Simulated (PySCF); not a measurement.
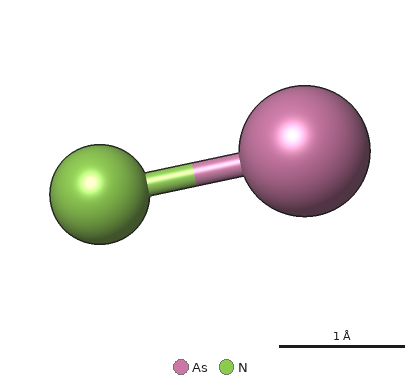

A diatomic species, drawn at its LDA/def2-SVPD (UKS) bond length. State: charge −1, doublet. Singly occupied orbitals: π↑. Program: PySCF 2.14.0; As def2-SVPD, N def2-SVPD; non-relativistic.

Give the equilibrium distance, the harmonic wavenumber and the dissociation energy to ground-configuration atoms with LDA/def2-SVPD (UKS).

The species is AsN(-).

```
              level  r_e (Å)  ω_e (cm⁻¹)  D_e (eV)
LDA/def2-SVPD (UKS)    1.676         965      6.54
```
